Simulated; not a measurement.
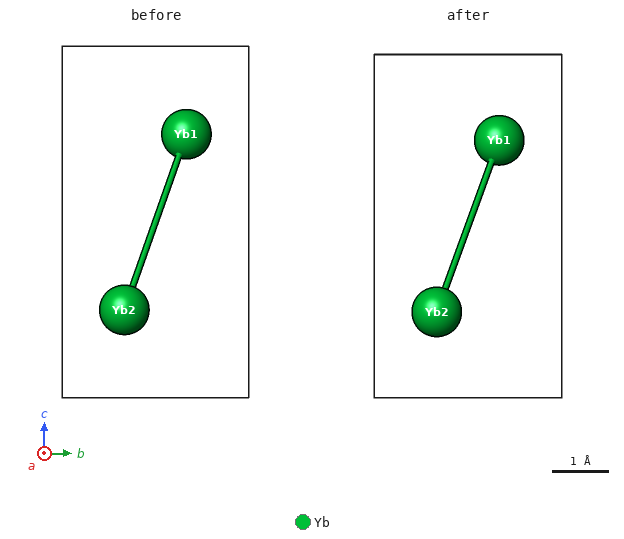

The structure of solid Yb (built on the hcp type) (coarse preliminary run) before (left) and after (right) a relaxation, at one scale.

A ball-and-stick model of the cell of the calculation, seen along the a axis.

Computed with an electronic-structure code, DFT PBE+U, scalar-relativistic, plane waves, PAW. Set-up: plane-wave cutoff 600 eV; k-point mesh 6 × 6 × 4; occupations gaussian; smearing width 0.05 eV; U Yb 6.0 eV; no spin polarisation; cell and atoms relaxed; force threshold 0.03 eV/Å; at most 60 steps.

> Describe what moved and what it gained.

Over 2 accepted moves (4 points after the start) the energy falls by 3.2 meV per atom. All forces vanish by symmetry, so only the cell relaxes. The pressure goes from −0.19 to −0.01 GPa. The line search rejected the trial step at point 2 of the run. At 1 point the geometry stayed and the basis and grid were re-selected for the new cell (energy shift of less than 0.05 meV per atom at most each time). The atoms keep their places relative to the cell (all moves are under 0.005 Å). The volume changes by −1.1 %, with a = b 3.882 → 3.907 Å (+0.6 %), c 6.340 → 6.193 Å (−2.3 %). Among the contacts that change: Yb1–Yb2 3.882 → 3.831 Å, Yb1–Yb1 3.882 → 3.907 Å. The space group stays P6_3/mmc (No. 194).

Cost: the PBE+U cell relaxation behind this (2 atoms in its input) took 8 s of wall time on 4 threads (processor not recorded). The program was a development build.
